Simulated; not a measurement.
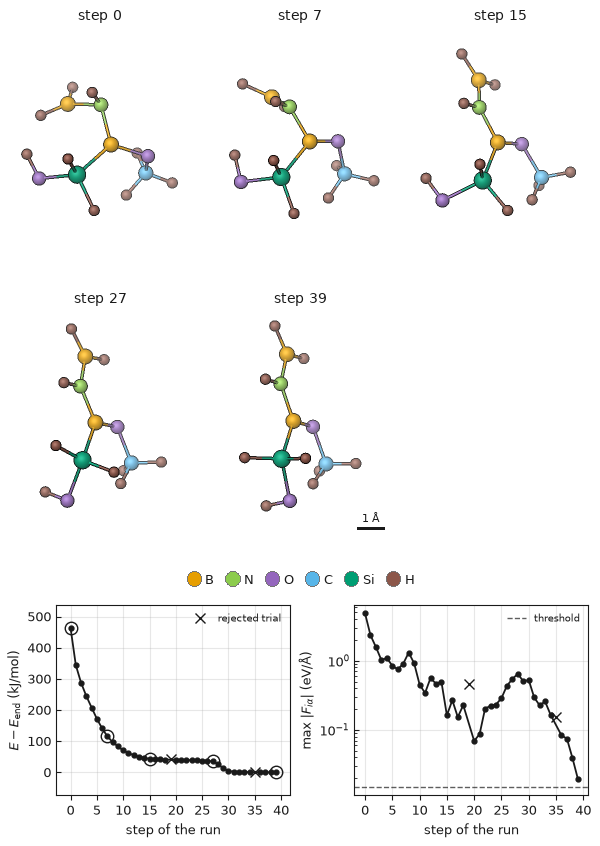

Frames of a relaxation of CH₉B₂NO₂Si, marked on the history of the run. Style: ball-and-stick. Shown from a free direction.

The run was meant to prepare an end point of a later path (torsion) calculation, from a guessed geometry; whether the relaxed structure still is that end point isn't judged here.

Computed with RKS LDA/STO-3G. Settings: no spin polarisation; force threshold 0.015 eV/Å; at most 40 steps.

What happens along the run?

Answer. The relaxation stopped without meeting its thresholds, so the last structure isn't shown to be converged. It used up its limit of 40 steps. Over 37 accepted moves (39 points after the start) the energy falls by 463.6 kJ/mol. Largest force component: 4.8 eV/Å at the start, 0.02 eV/Å at the end. The line search rejected the trial steps at points 19, 35 of the run, counted from 0. The largest moves after the best rigid fit, 2.97 Å, are those of H atoms. Largest moves by element: H 2.97 Å, O 2.39 Å, B 1.43 Å, C 0.79 Å, N 0.77 Å, Si 0.17 Å. Some distances before and after: B–N 1.580 → 1.402 Å, B–O 1.498 → 1.354 Å, B–N 1.550 → 1.467 Å, C–O 1.399 → 1.476 Å. Among the angles between lasting bonds that change: B–N–B 109.3° → 127.4°, B–N–H 105.7° → 117.3°, B–O–C 109.2° → 117.0°. Among other motions, groups turn about B–Si by about 100°, B–O by about 85°, C–O by about 65°. Cost: 53 s on 1 thread of AMD EPYC 9R45 96-Core Processor (Zen 5), on a shared host, peak memory 0.2 GiB. From step 0 to 7: an H atom moves most (1.18 Å), energy −348.3 kJ/mol. From step 7 to 15: an H atom moves most (1.33 Å), energy −72.2 kJ/mol. From step 15 to 27: an H atom moves most (1.44 Å), energy −8.21 kJ/mol. From step 27 to 39: an H atom moves most (0.83 Å), energy −34.9 kJ/mol.

Limits of the set-up: STO-3G is a minimal basis, so the numbers are rough.
